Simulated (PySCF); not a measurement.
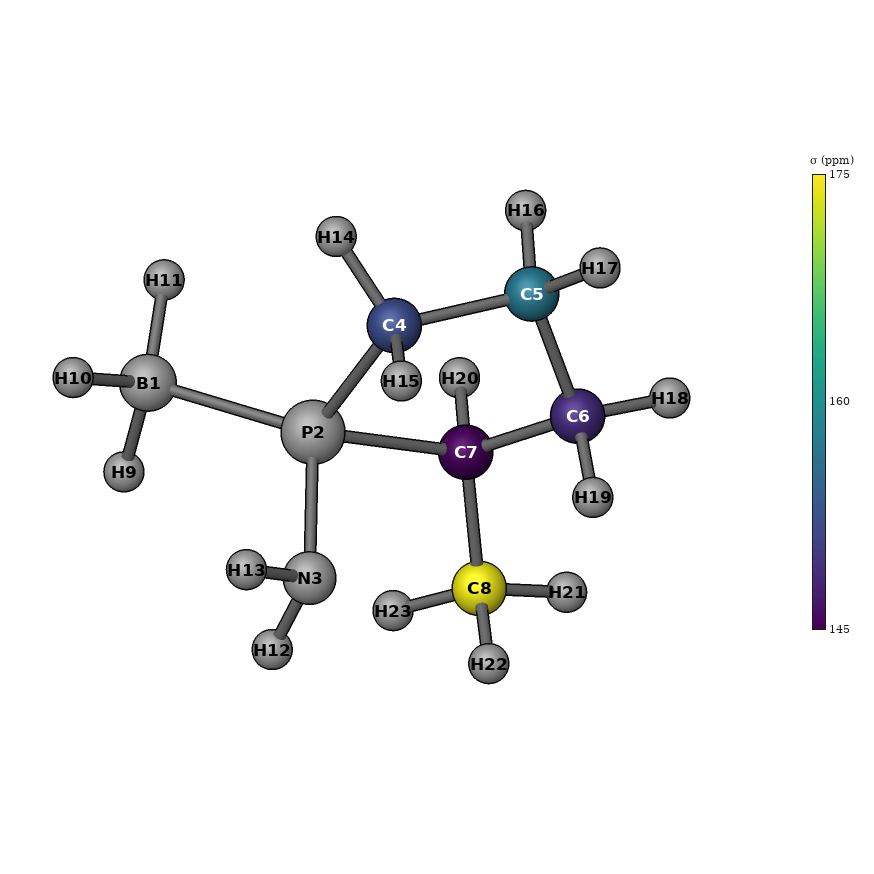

Atoms are coloured by their isotropic NMR shieldings (C only, the others grey). Computed geometry: GFN2-xTB optimisation. No frequency run is at hand to confirm it as a minimum. Method: GIAO PBE0/pcSseg-1 NMR shielding, non-relativistic, gas phase (PySCF 2.14.0).

Which C atom is the most shielded (lowest chemical shift)?

Answer. C8 (174.0 ppm).

Which C atom is the least shielded (highest chemical shift)?

Answer. C7 (145.3 ppm).

How wide is the range of C shifts?

Answer. 28.7 ppm.

List the isotropic NMR shieldings of the C atoms.

| atom | σ (ppm) |
| --- | --- |
| C4 | 152.0 |
| C5 | 156.9 |
| C6 | 148.9 |
| C7 | 145.3 |
| C8 | 174.0 |

The geometry is semi-empirical. Around B, P such bond lengths and angles can be off by a tenth of an ångström or more and by several degrees, and values that hang on the shape move with them.

The PBE0/pcSseg-1 NMR shielding run behind this (23 atoms in its input) took 1.9 min (wall time) on one thread (processor not recorded).
